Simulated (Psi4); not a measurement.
Excited-state calculation, with input and output: C$_{2}$H$_{3}$F (charge +1) (part 1 of 3)

The run: excited-state calculation of C$_{2}$H$_{3}$F, charge +1, multiplicity 2, SMILES [CH2][CH+]F. Method and program: EOM-CCSD/3-21G, UHF (Psi4 1.11).

The geometry comes from this level: GFN2-xTB.

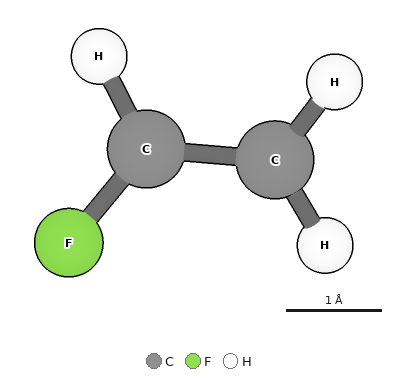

Fig. 1: The structure as given in the input (ball-and-stick view, seen on its broad side). Bond lengths as drawn: C–C 1.36 Å, C–F 1.28 Å and C–H 1.09 to 1.11 Å.

**Input file (calc.py)**
```python
import psi4

psi4.set_memory('1600 MB')
psi4.set_num_threads(1)
psi4.set_output_file('psi4.out', False)

with open('c2h3f.xyz') as f:
    atoms = ''.join(f.readlines()[2:])
molecule = psi4.geometry('1 2\n' + atoms + 'symmetry c1\nno_reorient\nno_com')

psi4.set_options(dict(reference='uhf', scf_type='direct', freeze_core=True, roots_per_irrep=[4]))

result = psi4.energy("eom-ccsd/3-21G")
print('E =', round(result, 9))
for k, v in sorted(psi4.core.scalar_variables().items()):
    print(f'{k:45s} {v:18.10f}')
```

**File c2h3f.xyz**
```
6
C2H3F
C     -0.480680     0.249980    -0.453480
C      0.478630    -0.197740     0.400480
F      0.828510    -1.422560     0.525540
H     -1.306900    -0.389170    -0.783880
H     -0.513400     1.283180    -0.797340
H      0.993850     0.476310     1.108680
```

Run as:
```bash
python calc.py
```

**The program's output**
```
Psi4 1.11 release

   => Loading Basis Set <=

    Name: 3-21G
    Role: ORBITAL
    Keyword: BASIS

         ---------------------------------------------------------
                                   SCF
                              UHF Reference
                        1 Threads,   1525 MiB Core
         ---------------------------------------------------------

  ==> Geometry <==

    Molecular point group: c1
    Full point group: C1

    Geometry (in Angstrom), charge = 1, multiplicity = 2:

       Center              X                  Y                   Z               Mass
    ------------   -----------------  -----------------  -----------------  -----------------
         C           -0.480680000000     0.249980000000    -0.453480000000    12.000000000000
         C            0.478630000000    -0.197740000000     0.400480000000    12.000000000000
         F            0.828510000000    -1.422560000000     0.525540000000    18.998403162730
         H           -1.306900000000    -0.389170000000    -0.783880000000     1.007825032230
         H           -0.513400000000     1.283180000000    -0.797340000000     1.007825032230
         H            0.993850000000     0.476310000000     1.108680000000     1.007825032230

  Running in c1 symmetry.

  Rotational constants: A =      2.14875  B =      0.24851  C =      0.22447 [cm^-1]
  Rotational constants: A =  64417.95377  B =   7450.12238  C =   6729.44523 [MHz]
  Nuclear repulsion =   67.914506178827054

  Charge       = 1
  Multiplicity = 2
  Electrons    = 23
  Nalpha       = 12
  Nbeta        = 11

  ==> Algorithm <==

  SCF Algorithm Type is DIRECT.
  DIIS enabled.
  MOM disabled.
  Fractional occupation disabled.
  Guess Type is SAD.
  Energy threshold   = 1.00e-08
  Density threshold  = 1.00e-08
  Integral threshold = 1.00e-12

  ==> Primary Basis <==

  Basis Set: 3-21G
    Blend: 3-21G
    Number of shells: 21
    Number of basis functions: 33
    Number of Cartesian functions: 33
    Spherical Harmonics?: false
    Max angular momentum: 1

   => Loading Basis Set <=

    Name: (3-21G AUX)
    Role: JKFIT
    Keyword: DF_BASIS_SCF

  Starting with a DF guess...

  ==> Integral Setup <==

  DFHelper Memory: AOs need 0.004 GiB; user supplied 1.118 GiB.
  SCF_SUBTYPE=INCORE selected. In-core MEM_DF algorithm will be used.
  Using in-core AOs.

  ==> MemDFJK: Density-Fitted J/K Matrices <==

    J tasked:                   Yes
    K tasked:                   Yes
    wK tasked:                   No
    Memory [MiB]:              1144
    Algorithm:                 Core
    Schwarz Cutoff:           1E-12
    Mask sparsity (%):       0.7346
    Fitting Condition:        1E-10

   => Auxiliary Basis Set <=

  Basis Set: (3-21G AUX)
    Blend: DEF2-UNIVERSAL-JKFIT
    Number of shells: 93
    Number of basis functions: 331
    Number of Cartesian functions: 331
    Spherical Harmonics?: false
    Max angular momentum: 4

  Minimum eigenvalue in the overlap matrix is 1.5082485660E-02.
  Reciprocal condition number of the overlap matrix is 3.9889853151E-03.
    Using symmetric orthogonalization.

  ==> Pre-Iterations <==

  SCF Guess: Superposition of Atomic Densities via on-the-fly atomic UHF (no occupation information).

   -------------------------
    Irrep   Nso     Nmo
   -------------------------
     A         33      33
   -------------------------
    Total      33      33
   -------------------------

  ==> Iterations <==

                           Total Energy        Delta E     RMS |[F,P]|

   @DF-UHF iter SAD:  -175.24068243615866   -1.75241e+02   0.00000e+00
   @DF-UHF iter   1:  -175.51593437865898   -2.75252e-01   8.88420e-03 ADIIS/DIIS
   @DF-UHF iter   2:  -175.56683123173423   -5.08969e-02   3.45741e-03 ADIIS/DIIS
   @DF-UHF iter   3:  -175.57319857784876   -6.36735e-03   1.26467e-03 ADIIS/DIIS
   @DF-UHF iter   4:  -175.57434429965596   -1.14572e-03   4.31486e-04 ADIIS/DIIS
   @DF-UHF iter   5:  -175.57465751515196   -3.13215e-04   2.21170e-04 ADIIS/DIIS
   @DF-UHF iter   6:  -175.57481378223702   -1.56267e-04   1.00524e-04 ADIIS/DIIS
   @DF-UHF iter   7:  -175.57484680760453   -3.30254e-05   3.97164e-05 DIIS
   @DF-UHF iter   8:  -175.57485202509287   -5.21749e-06   1.28216e-05 DIIS
   @DF-UHF iter   9:  -175.57485248390591   -4.58813e-07   4.18913e-06 DIIS
   @DF-UHF iter  10:  -175.57485254816530   -6.42594e-08   1.97596e-06 DIIS
   @DF-UHF iter  11:  -175.57485256347516   -1.53099e-08   6.87377e-07 DIIS
   @DF-UHF iter  12:  -175.57485256521778   -1.74262e-09   3.21509e-07 DIIS
   @DF-UHF iter  13:  -175.57485256556888   -3.51093e-10   1.04391e-07 DIIS
   @DF-UHF iter  14:  -175.57485256560307   -3.41913e-11   2.47774e-08 DIIS
   @DF-UHF iter  15:  -175.57485256560460   -1.53477e-12   1.07450e-08 DIIS
   @DF-UHF iter  16:  -175.57485256560477   -1.70530e-13   5.76574e-09 DIIS

  DF guess converged.

  ==> DirectJK: Integral-Direct J/K Matrices <==

    J tasked:                  Yes
    K tasked:                  Yes
    wK tasked:                  No
    Integrals threads:           1
    Screening Type:           CSAM
    Screening Cutoff:        1E-12
    Incremental Fock:           No

   @UHF iter  17:  -175.57488947554336   -1.75575e+02   2.11584e-06 DIIS
   @UHF iter  18:  -175.57488947671038   -1.16702e-09   5.26687e-07 DIIS
   @UHF iter  19:  -175.57488947681412   -1.03739e-10   2.25052e-07 DIIS
   @UHF iter  20:  -175.57488947683359   -1.94689e-11   4.60614e-08 DIIS
   @UHF iter  21:  -175.57488947683638   -2.78533e-12   2.24004e-08 DIIS
   @UHF iter  22:  -175.57488947683754   -1.16529e-12   1.12422e-08 DIIS
   @UHF iter  23:  -175.57488947683811   -5.68434e-13   4.65756e-09 DIIS
  Energy and wave function converged.

  ==> Post-Iterations <==

   @Spin Contamination Metric:   6.908225087E-03
   @S^2 Expected:                7.500000000E-01
   @S^2 Observed:                7.569082251E-01
   @S   Expected:                5.000000000E-01
   @S   Observed:                5.000000000E-01

    Orbital Energies [Eh]
    ---------------------

    Alpha Occupied:

       1A    -26.519384     2A    -11.649751     3A    -11.531872
       4A     -1.971350     5A     -1.403288     6A     -1.151092
       7A     -1.057585     8A     -1.011369     9A     -1.006182
      10A     -0.893702    11A     -0.852441    12A     -0.724693

    Alpha Virtual:

      13A     -0.185270    14A      0.026465    15A      0.051455
      16A      0.066549    17A      0.190076    18A      0.247248
      19A      0.602055    20A      0.616086    21A      0.673565
      22A      0.719219    23A      0.740896    24A      0.797229
      25A      0.992502    26A      1.028337    27A      1.161634
      28A      1.265597    29A      1.559774    30A      1.982978
      31A      2.154484    32A      2.177172    33A      3.804216

    Beta Occupied:

       1A    -26.513544     2A    -11.644295     3A    -11.517551
       4A     -1.955401     5A     -1.334233     6A     -1.126927
       7A     -1.046314     8A     -0.989485     9A     -0.950045
      10A     -0.880699    11A     -0.843638

    Beta Virtual:

      12A     -0.284882    13A     -0.076448    14A      0.038315
      15A      0.067375    16A      0.082737    17A      0.201996
      18A      0.263936    19A      0.616087    20A      0.664384
      21A      0.697992    22A      0.750776    23A      0.778285
      24A      0.806361    25A      1.000824    26A      1.033126
      27A      1.164438    28A      1.283600    29A      1.582909
      30A      2.009440    31A      2.158447    32A      2.181380
      33A      3.813635

    Final Occupation by Irrep:
              A
    DOCC [    11 ]
    SOCC [     1 ]
    NA   [    12 ]
    NB   [    11 ]

  @UHF Final Energy:  -175.57488947683811

   => Energetics <=

    Nuclear Repulsion Energy =             67.9145061788270539
    One-Electron Energy =                -368.4039513685954716
    Two-Electron Energy =                 124.9145557129302944
    Total Energy =                       -175.5748894768381092

  UHF NO Occupations:
  HONO-2 :   10  A 1.9989372
  HONO-1 :   11  A 1.9982859
  HONO-0 :   12  A 1.0000000
  LUNO+0 :   13  A 0.0017141
  LUNO+1 :   14  A 0.0010628
  LUNO+2 :   15  A 0.0003813
  LUNO+3 :   16  A 0.0001673

Computation Completed

Properties will be evaluated at   0.000000,   0.000000,   0.000000 [a0]

Properties computed using the SCF density matrix

 Multipole Moments:

 ------------------------------------------------------------------------------------
     Multipole            Electronic (a.u.)      Nuclear  (a.u.)        Total (a.u.)
 ------------------------------------------------------------------------------------

 L = 1.  Multiply by 2.5417464519 to convert [e a0] to [Debye]
 Dipole X            :        -12.5944806           12.5059051           -0.0885755
 Dipole Y            :         21.5454375          -21.0123939            0.5330436
 Dipole Z            :         -7.4079396            7.4442359            0.0362963
 Magnitude           :                                                    0.5415704

 ------------------------------------------------------------------------------------

	total time  =          1 seconds =       0.02 minutes
 MINTS: Wrapper to libmints.

   Calculation information:
      Number of threads:                 1
      Number of atoms:                   6
      Number of AO shells:              21
      Number of SO shells:              21
      Number of primitives:             36
      Number of atomic orbitals:        33
      Number of basis functions:        33

      Number of irreps:                  1
      Integral cutoff                 1.00e-12
      Number of functions per irrep: [  33 ]

 OEINTS: Overlap, kinetic, potential, dipole, and quadrupole integrals
         stored in file 35.

      Computing two-electron integrals...done
      Computed 150696 non-zero two-electron integrals.
        Stored in file 33.

	Wfn Parameters:
	--------------------
	Wavefunction         = CCSD
	Number of irreps     = 1
	Number of MOs        = 33
	Number of active MOs = 30
	AO-Basis             = NONE
	Semicanonical        = false
	Reference            = UHF
	Print Level          = 1

	IRREP	# MOs	# FZDC	# DOCC	# SOCC	# VIRT	# FZVR
	-----	-----	------	------	------	------	------
	 A	   33	    3	    8	    1	    21	    0
	Transforming integrals...
	IWL integrals will be deleted.
	(OO|OO)...
	Presorting SO-basis two-electron integrals.
	Sorting File: SO Ints (nn|nn) nbuckets = 1
	Constructing frozen core operators
	Starting AA/AB first half-transformation.
	Sorting AA/AB half-transformed integrals.
	Starting BB first half-transformation.
	Sorting BB half-transformed integrals.
	First half integral transformation complete.
	Starting AA second half-transformation.
	Starting AB second half-transformation.
	Starting BB second half-transformation.
	Two-electron integral transformation complete.
	(OO|OV)...
	Starting AA second half-transformation.
	Starting AB second half-transformation.
	Starting BB second half-transformation.
	Two-electron integral transformation complete.
	(OO|VV)...
	Starting AA second half-transformation.
	Starting AB second half-transformation.
	Starting BB second half-transformation.
	Two-electron integral transformation complete.
	(OV|OO)...
	Starting AA/AB first half-transformation.
	Sorting AA/AB half-transformed integrals.
	Starting BB first half-transformation.
	Sorting BB half-transformed integrals.
	First half integral transformation complete.
	Starting AA second half-transformation.
	Starting AB second half-transformation.
	Starting BB second half-transformation.
	Two-electron integral transformation complete.
	(OV|OV)...
	Starting AA second half-transformation.
	Starting AB second half-transformation.
	Starting BB second half-transformation.
	Two-electron integral transformation complete.
	(OV|VV)...
	Starting AA second half-transformation.
	Starting AB second half-transformation.
	Starting BB second half-transformation.
	Two-electron integral transformation complete.
	(VV|OO)...
	Starting AA/AB first half-transformation.
	Sorting AA/AB half-transformed integrals.
	Starting BB first half-transformation.
	Sorting BB half-transformed integrals.
	First half integral transformation complete.
	Starting AA second half-transformation.
	Starting AB second half-transformation.
	Starting BB second half-transformation.
	Two-electron integral transformation complete.
	(VV|OV)...
	Starting AA second half-transformation.
	Starting AB second half-transformation.
	Starting BB second half-transformation.
	Two-electron integral transformation complete.
	(VV|VV)...
	Starting AA second half-transformation.
	Starting AB second half-transformation.
	Starting BB second half-transformation.
	Two-electron integral transformation complete.
	Frozen core energy     =   -169.52245592269145

	Size of irrep 0 of <AB|CD> integrals:      0.044 (MW) /      0.353 (MB)
	Total:                                     0.044 (MW) /      0.353 (MB)

	Size of irrep 0 of <ab|cd> integrals:      0.053 (MW) /      0.427 (MB)
	Total:                                     0.053 (MW) /      0.427 (MB)

	Size of irrep 0 of <Ab|Cd> integrals:      0.213 (MW) /      1.708 (MB)
	Total:                                     0.213 (MW) /      1.708 (MB)

	Size of irrep 0 of <IA|BC> integrals:      0.083 (MW) /      0.667 (MB)
	Total:                                     0.083 (MW) /      0.667 (MB)

	Size of irrep 0 of <ia|bc> integrals:      0.085 (MW) /      0.681 (MB)
	Total:                                     0.085 (MW) /      0.681 (MB)

	Size of irrep 0 of <Ia|Bc> integrals:      0.091 (MW) /      0.732 (MB)
	Total:                                     0.091 (MW) /      0.732 (MB)

	Size of irrep 0 of <iA|bC> integrals:      0.078 (MW) /      0.621 (MB)
	Total:                                     0.078 (MW) /      0.621 (MB)
```

Cost: the Psi4 run behind this (6 atoms in its input) took 17 s of wall time on one thread of AMD EPYC 7B13 (Zen 3). The host was shared with other jobs.
